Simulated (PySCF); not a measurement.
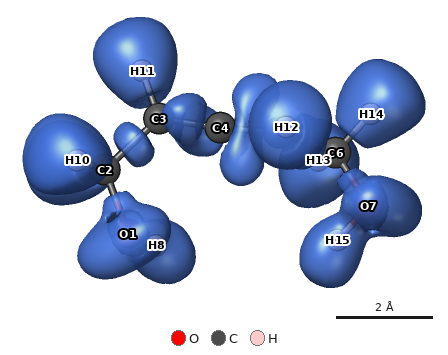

C₅H₈O₂ (SMILES OCC=C=CCO). Isosurface of the ELF at 0.75 (blue), seen across its widest extent. Only the valence region is drawn (cores and ρ < 0.01 e/Å³ removed).

Geometry: GFN2-xTB, MD frame at 250 fs, 300 K.

The calculation used PBE0/pcSseg-1, SCF density, gas phase, non-relativistic (PySCF).

```yaml
atoms:
  - { symbol: O, position_ang: [0.8334, 0.1235, -2.5165] }
  - { symbol: C, position_ang: [1.3371, 1.2517, -1.7510] }
  - { symbol: C, position_ang: [0.7001, 1.3719, -0.3281] }
  - { symbol: C, position_ang: [-0.3083, 0.6563, 0.1362] }
  - { symbol: C, position_ang: [-1.4492, 0.1298, 0.5215] }
  - { symbol: C, position_ang: [-1.5352, -1.1669, 1.3029] }
  - { symbol: O, position_ang: [-2.3828, -2.1218, 0.6836] }
  - { symbol: H, position_ang: [1.0386, -0.6674, -2.0206] }
  - { symbol: H, position_ang: [2.4073, 1.2329, -1.5036] }
  - { symbol: H, position_ang: [1.0123, 2.0783, -2.3639] }
  - { symbol: H, position_ang: [1.1180, 2.1803, 0.2823] }
  - { symbol: H, position_ang: [-2.3806, 0.5953, 0.1703] }
  - { symbol: H, position_ang: [-0.5152, -1.5248, 1.4775] }
  - { symbol: H, position_ang: [-2.0607, -0.9402, 2.2393] }
  - { symbol: H, position_ang: [-1.8494, -2.3494, -0.1125] }
```

Identify the bonds, lone pairs and shells in this picture.

The ELF exceeds this value in four regions between bonded C–C atoms (shared pairs), six regions around hydrogen nuclei and two joined regions spread over several atoms (H, O), in which their bonds and any lone pairs are merged.

Values along some short contacts:
C–C (1.31 Å): the ELF peaks at about 0.90 between the atoms (a multiple bond). C–O (1.42 Å): the ELF peaks at about 0.90 between the atoms; a polar covalent bond.

Cost: the PBE0/pcSseg-1 NMR shielding run behind this (15 atoms in its input) took 20 s on one thread of Intel Xeon Platinum 8581C, with a peak memory of 0.73 GiB. The host was shared, so the time is rough.
